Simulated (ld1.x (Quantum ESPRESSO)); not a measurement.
# Pseudopotential generation, with input and output: Yb

- system: ytterbium (Yb, Z = 70), core [Kr] 4d10 5s2, reference valence 4f14 5p6 5d0 6s2 6p0, valence charge 22.
- method: PAW potential, PBEsol, scalar-relativistic, made with ld1.x (Quantum ESPRESSO) 7.5

**The input**
```
 &input
   title='Yb', zed=70., rel=1, dft='PBESOL', iswitch=3,
   config='[Xe] 4f14 5d0 6s2 6p0',
   nld=4, rlderiv=3.80, eminld=-4.0, emaxld=5.0, deld=0.02
 /
 &inputp
   pseudotype=3, lpaw=.true., tm=.true., lloc=-2, rcloc=1.45,
   nlcc=.true., rcore=0.95,
   which_augfun='PSQ', rmatch_augfun_nc=.true.,
   file_pseudopw='Yb.UPF', file_wfcaegen='ae.wfc', file_wfcncgen='nc.wfc', file_beta='beta', file_chi='chi', file_wfcusgen='us.wfc'
 /
8
6S  1  0   2.00   0.00  2.65  3.50  0.0
6S  1  0   0.00   0.90  2.65  3.50  0.0
5P  2  1   6.00   0.00  1.95  2.20  0.0
6P  3  1   0.00   0.00  1.95  2.20  0.0
5D  3  2   0.00   0.00  2.10  2.80  0.0
5D  3  2   0.00   0.45  2.10  2.80  0.0
4F  4  3  14.00   0.00  1.05  1.25  0.0
4F  4  3   0.00   0.30  1.05  1.25  0.0
 &test
   configts(1)='4f14 5p6 5d0 6s2 6p0'
 /
```

Hardware: 1 CPU thread, shared host.

Command:
```bash
ld1.x < Yb.in > Yb.out
```

**Output**
```
     Program LD1 v.7.5
     --------------------------- All-electron run ----------------------------

     Yb
     scalar relativistic calculation

     atomic number is 70.00
     dft =PBESOL   lsd =0 sic =0 latt =0  beta=0.20 tr2=1.0E-14
     Exchange-correlation= PBESOL
                           (   1   4  10   8   0   0   0)
     mesh =1269 r(mesh) =  99.63413 a.u. xmin = -7.00 dx = 0.01250
     1 Ry =  13.60569312 eV, c = 137.03599908

     n l     nl                  e(Ry)          e(Ha)          e(eV)
     1 0     1S 1( 2.00)     -4499.7418     -2249.8709    -61222.1055
     2 0     2S 1( 2.00)      -762.3879      -381.1940    -10372.8161
     2 1     2P 1( 6.00)      -671.9551      -335.9775     -9142.4144
     3 0     3S 1( 2.00)      -171.8240       -85.9120     -2337.7846
     3 1     3P 1( 6.00)      -144.5695       -72.2848     -1966.9685
     4 0     4S 1( 2.00)       -33.7819       -16.8909      -459.6255
     4 1     4P 1( 6.00)       -24.8361       -12.4180      -337.9119
     3 2     3D 1(10.00)      -111.3884       -55.6942     -1515.5160
     5 0     5S 1( 2.00)        -4.0404        -2.0202       -54.9721
     5 1     5P 1( 6.00)        -2.0182        -1.0091       -27.4595
     4 2     4D 1(10.00)       -13.0682        -6.5341      -177.8024
     4 3     4F 1(14.00)        -0.2249        -0.1124        -3.0596
     5 2     5D 1( 0.00)        -0.0499        -0.0249        -0.6784
     6 0     6S 1( 2.00)        -0.2893        -0.1447        -3.9362
     6 1     6P 1( 0.00)        -0.0797        -0.0398        -1.0841

     final scf error:  7.7E-15 reached in  34 iterations

     Etot =  -28110.876065 Ry,  -14055.438033 Ha, -382467.953163 eV

     Ekin =   30636.252158 Ry,   15318.126079 Ha,  416827.445300 eV
     Encl =  -69211.796673 Ry,  -34605.898336 Ha, -941674.466021 eV
     Eh   =   11041.470558 Ry,    5520.735279 Ha,  150226.860045 eV
     Exc  =    -576.802109 Ry,    -288.401054 Ha,   -7847.792487 eV

     normalization and overlap integrals

     s(1S/1S) =  1.000000  <r> =   0.0197  <r2> =    0.0005  r(max) =   0.0123
     s(2S/2S) =  1.000000  <r> =   0.0833  <r2> =    0.0082  r(max) =   0.0708
     s(2P/2P) =  1.000000  <r> =   0.0742  <r2> =    0.0067  r(max) =   0.0572
     s(3S/3S) =  1.000000  <r> =   0.2168  <r2> =    0.0537  r(max) =   0.1997
     s(3P/3P) =  1.000000  <r> =   0.2163  <r2> =    0.0542  r(max) =   0.1972
     s(4S/4S) =  1.000000  <r> =   0.4880  <r2> =    0.2689  r(max) =   0.4557
     s(4P/4P) =  1.000000  <r> =   0.5184  <r2> =    0.3059  r(max) =   0.4790
     s(3D/3D) =  1.000000  <r> =   0.1961  <r2> =    0.0451  r(max) =   0.1595
     s(5S/5S) =  1.000000  <r> =   1.2080  <r2> =    1.6462  r(max) =   1.0661
     s(5P/5P) =  1.000000  <r> =   1.4507  <r2> =    2.4070  r(max) =   1.2386
     s(4D/4D) =  1.000000  <r> =   0.5602  <r2> =    0.3646  r(max) =   0.4912
     s(4F/4F) =  1.000001  <r> =   0.7912  <r2> =    0.8859  r(max) =   0.4851
     s(5D/5D) =  1.000000  <r> =   3.8321  <r2> =   19.6663  r(max) =   2.1202
     s(6S/6S) =  1.000000  <r> =   3.9084  <r2> =   17.4593  r(max) =   3.2838
     s(6P/6P) =  1.000000  <r> =   5.7870  <r2> =   39.0182  r(max) =   4.6600

     ------------------------ End of All-electron run ------------------------

     --------------------- Generating PAW atomic setup --------------------

      Generating local potential from pseudized AE potential:
      Matching radius rcloc =   1.4500
      Enforcing V''(0)=0 (lloc=-2)

      Local pseudo, rcloc= 1.457 Estimated cut-off energy=    15.03 Ry

      Computing core charge for nlcc:

       r > 0.95 : true rho core
       r < 0.95 : rho core = a sin(br)/r    a=  13.84  b=   2.75

      Integrated core pseudo-charge :   7.20
      Wfc-us  6S rcutus= 3.496  Estimated cut-off energy=    10.18 Ry
      Wfc-us  6S rcutus= 3.496  Estimated cut-off energy=     6.60 Ry
      Wfc-us  5P rcutus= 2.174  Estimated cut-off energy=    17.82 Ry
      Wfc-us  6P rcutus= 2.174  Estimated cut-off energy=    32.21 Ry
      Wfc-us  5D rcutus= 2.791  Estimated cut-off energy=    14.38 Ry
      Wfc-us  5D rcutus= 2.791  Estimated cut-off energy=    16.68 Ry
      Wfc-us  4F rcutus= 1.254  Estimated cut-off energy=   101.09 Ry
      Wfc-us  4F rcutus= 1.254  Estimated cut-off energy=   109.84 Ry

     Required augmentation: PSQ   radius:    3.500000

     Q pseudized with Bessel functions
     Expected ecutrho=     526.1817 due to l1=  3   l2=  3

     Estimated PAW energy = -929.859708 Ryd

     The PAW screened D coefficients
     6.03445    -2.29909     0.00000     0.00000     0.00000     0.00000
     0.00000     0.00000
    -2.29909     1.14489     0.00000     0.00000     0.00000     0.00000
     0.00000     0.00000
     0.00000     0.00000     0.51096     0.41904     0.00000     0.00000
     0.00000     0.00000
     0.00000     0.00000     0.41904     0.11470     0.00000     0.00000
     0.00000     0.00000
     0.00000     0.00000     0.00000     0.00000     0.00415     0.01920
     0.00000     0.00000
     0.00000     0.00000     0.00000     0.00000     0.01920     0.03706
     0.00000     0.00000
     0.00000     0.00000     0.00000     0.00000     0.00000     0.00000
    -3.72086    -1.89828
     0.00000     0.00000     0.00000     0.00000     0.00000     0.00000
    -1.89828    -0.96269

     The PAW descreened D coefficients (US)
    -2.87910    -0.14398     0.00000     0.00000     0.00000     0.00000
     0.00000     0.00000
    -0.14398     0.09434     0.00000     0.00000     0.00000     0.00000
     0.00000     0.00000
     0.00000     0.00000     1.45756    -0.13528     0.00000     0.00000
     0.00000     0.00000
     0.00000     0.00000    -0.13528    -0.39679     0.00000     0.00000
     0.00000     0.00000
     0.00000     0.00000     0.00000     0.00000     0.00593     0.12518
     0.00000     0.00000
     0.00000     0.00000     0.00000     0.00000     0.12518     0.20116
     0.00000     0.00000
     0.00000     0.00000     0.00000     0.00000     0.00000     0.00000
     3.87705     2.44168
     0.00000     0.00000     0.00000     0.00000     0.00000     0.00000
     2.44168     1.50814

     ------------------- End of pseudopotential generation -------------------

     --------------------------- All-electron run ----------------------------

     Yb
     scalar relativistic calculation

     atomic number is 70.00
     dft = SLA  PW   PSX  PSC   lsd =0 sic =0 latt =0  beta=0.20 tr2=1.0E-14
     Exchange-correlation=  SLA  PW   PSX  PSC
                           (   1   4  10   8   0   0   0)
     mesh =1269 r(mesh) =  99.63413 a.u. xmin = -7.00 dx = 0.01250
     1 Ry =  13.60569312 eV, c = 137.03599908

     n l     nl                  e(Ry)          e(Ha)          e(eV)
     1 0     1S 1( 2.00)     -4499.7418     -2249.8709    -61222.1055
     2 0     2S 1( 2.00)      -762.3879      -381.1940    -10372.8161
     2 1     2P 1( 6.00)      -671.9551      -335.9775     -9142.4144
     3 0     3S 1( 2.00)      -171.8240       -85.9120     -2337.7846
     3 1     3P 1( 6.00)      -144.5695       -72.2848     -1966.9685
     4 0     4S 1( 2.00)       -33.7819       -16.8909      -459.6255
     4 1     4P 1( 6.00)       -24.8361       -12.4180      -337.9119
     3 2     3D 1(10.00)      -111.3884       -55.6942     -1515.5160
     5 0     5S 1( 2.00)        -4.0404        -2.0202       -54.9721
     5 1     5P 1( 6.00)        -2.0182        -1.0091       -27.4595
     4 2     4D 1(10.00)       -13.0682        -6.5341      -177.8024
     4 3     4F 1(14.00)        -0.2249        -0.1124        -3.0596
     5 2     5D 1( 0.00)        -0.0499        -0.0249        -0.6784
     6 0     6S 1( 2.00)        -0.2893        -0.1447        -3.9362
     6 1     6P 1( 0.00)        -0.0797        -0.0398        -1.0841

     final scf error:  7.7E-15 reached in  34 iterations

     Etot =  -28110.876065 Ry,  -14055.438033 Ha, -382467.953163 eV

     Ekin =   30636.252158 Ry,   15318.126079 Ha,  416827.445300 eV
     Encl =  -69211.796673 Ry,  -34605.898336 Ha, -941674.466021 eV
     Eh   =   11041.470558 Ry,    5520.735279 Ha,  150226.860045 eV
     Exc  =    -576.802109 Ry,    -288.401054 Ha,   -7847.792487 eV

     normalization and overlap integrals

     s(1S/1S) =  1.000000  <r> =   0.0197  <r2> =    0.0005  r(max) =   0.0123
     s(2S/2S) =  1.000000  <r> =   0.0833  <r2> =    0.0082  r(max) =   0.0708
     s(2P/2P) =  1.000000  <r> =   0.0742  <r2> =    0.0067  r(max) =   0.0572
     s(3S/3S) =  1.000000  <r> =   0.2168  <r2> =    0.0537  r(max) =   0.1997
     s(3P/3P) =  1.000000  <r> =   0.2163  <r2> =    0.0542  r(max) =   0.1972
     s(4S/4S) =  1.000000  <r> =   0.4880  <r2> =    0.2689  r(max) =   0.4557
     s(4P/4P) =  1.000000  <r> =   0.5184  <r2> =    0.3059  r(max) =   0.4790
     s(3D/3D) =  1.000000  <r> =   0.1961  <r2> =    0.0451  r(max) =   0.1595
     s(5S/5S) =  1.000000  <r> =   1.2080  <r2> =    1.6462  r(max) =   1.0661
     s(5P/5P) =  1.000000  <r> =   1.4507  <r2> =    2.4070  r(max) =   1.2386
     s(4D/4D) =  1.000000  <r> =   0.5602  <r2> =    0.3646  r(max) =   0.4912
     s(4F/4F) =  1.000001  <r> =   0.7912  <r2> =    0.8859  r(max) =   0.4851
     s(5D/5D) =  1.000000  <r> =   3.8321  <r2> =   19.6663  r(max) =   2.1202
     s(6S/6S) =  1.000000  <r> =   3.9084  <r2> =   17.4593  r(max) =   3.2838
     s(6P/6P) =  1.000000  <r> =   5.7870  <r2> =   39.0182  r(max) =   4.6600

     ------------------------ End of All-electron run ------------------------

     Computing logarithmic derivative in   3.79155

       Warning: n=1, l=0 expected 0 nodes, found 1
       Setting wfc to zero for this iteration
       (This warning will only be printed once per wavefunction)

       Zero norm: self consistency problem; state:  4 (l=  0, j=0.0)

       Warning: n=4, l=3 expected 0 nodes, found 1
       Setting wfc to zero for this iteration
       (This warning will only be printed once per wavefunction)

       Zero norm: self consistency problem; state:  4 (l=  0, j=0.0)
       Zero norm: self consistency problem; state:  4 (l=  0, j=0.0)
       Zero norm: self consistency problem; state:  1 (l=  3, j=0.0)

       Warning: n=2, l=1 expected 0 nodes, found 1
       Setting wfc to zero for this iteration
       (This warning will only be printed once per wavefunction)

       Zero norm: self consistency problem; state:  4 (l=  0, j=0.0)
       Zero norm: self consistency problem; state:  4 (l=  0, j=0.0)
       Zero norm: self consistency problem; state:  4 (l=  0, j=0.0)
       Zero norm: self consistency problem; state:  4 (l=  0, j=0.0)
       Zero norm: self consistency problem; state:  1 (l=  3, j=0.0)
       Zero norm: self consistency problem; state:  4 (l=  0, j=0.0)
       Zero norm: self consistency problem; state:  4 (l=  0, j=0.0)
       Zero norm: self consistency problem; state:  4 (l=  0, j=0.0)
       Zero norm: self consistency problem; state:  4 (l=  0, j=0.0)
       Zero norm: self consistency problem; state:  4 (l=  0, j=0.0)
       Zero norm: self consistency problem; state:  4 (l=  0, j=0.0)
       Zero norm: self consistency problem; state:  4 (l=  0, j=0.0)
       Zero norm: self consistency problem; state:  4 (l=  0, j=0.0)
       Zero norm: self consistency problem; state:  4 (l=  0, j=0.0)
       Zero norm: self consistency problem; state:  4 (l=  0, j=0.0)
       Zero norm: self consistency problem; state:  4 (l=  0, j=0.0)
       Zero norm: self consistency problem; state:  4 (l=  0, j=0.0)
       Zero norm: self consistency problem; state:  4 (l=  0, j=0.0)
       Zero norm: self consistency problem; state:  1 (l=  3, j=0.0)
       Zero norm: self consistency problem; state:  4 (l=  0, j=0.0)
       Zero norm: self consistency problem; state:  2 (l=  1, j=0.0)
       Zero norm: self consistency problem; state:  4 (l=  0, j=0.0)
       Zero norm: self consistency problem; state:  2 (l=  1, j=0.0)
       Zero norm: self consistency problem; state:  4 (l=  0, j=0.0)
       Zero norm: self consistency problem; state:  2 (l=  1, j=0.0)
       Zero norm: self consistency problem; state:  4 (l=  0, j=0.0)
       Zero norm: self consistency problem; state:  1 (l=  3, j=0.0)
       Zero norm: self consistency problem; state:  2 (l=  1, j=0.0)
       Zero norm: self consistency problem; state:  4 (l=  0, j=0.0)
       Zero norm: self consistency problem; state:  2 (l=  1, j=0.0)
       Zero norm: self consistency problem; state:  4 (l=  0, j=0.0)
       Zero norm: self consistency problem; state:  2 (l=  1, j=0.0)
       Zero norm: self consistency problem; state:  4 (l=  0, j=0.0)

 %%%%%%%%%%%%%%%%%%%%%%%%%%%%%%%%%%%%%%%%%%%%%%%%%%%%%%%%%%%%%%%%%%%%%%%%%%%%%%
     Error in routine new_paw_hamiltonian (1):
     negative rho
 %%%%%%%%%%%%%%%%%%%%%%%%%%%%%%%%%%%%%%%%%%%%%%%%%%%%%%%%%%%%%%%%%%%%%%%%%%%%%%

     stopping ...
```

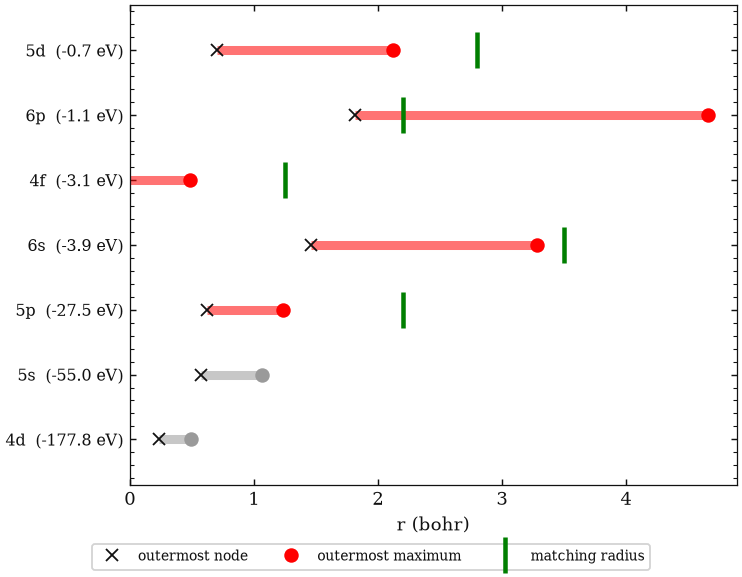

Figure 1. Outer shells of the all-electron reference atom: each bar runs from the outermost node (or the nucleus) to the outermost maximum of u(r); the tick is the radius chosen for the pseudo-wave. Shells without a tick have no pseudo-wave of their own. Levels, nodes and maxima are from ld1.x, scalar-relativistic.

- Radii against the shells: 5p: 2.20 bohr, outside the maximum; 6s: 3.50 bohr, outside the maximum; 4f: 1.25 bohr, outside the maximum; 6p: 2.20 bohr, between node and maximum; 5d: 2.80 bohr, outside the maximum.

**What the run reported**

| quantity | value |
| --- | --- |
| outcome | ended with an error |
| wall time | 0.96 s |

**Diagnosis**

The generator stopped with the message “new_paw_hamiltonian: negative rho”. In words: the spherical valence density built from the smooth waves and the augmentation charge turned negative at some radius.
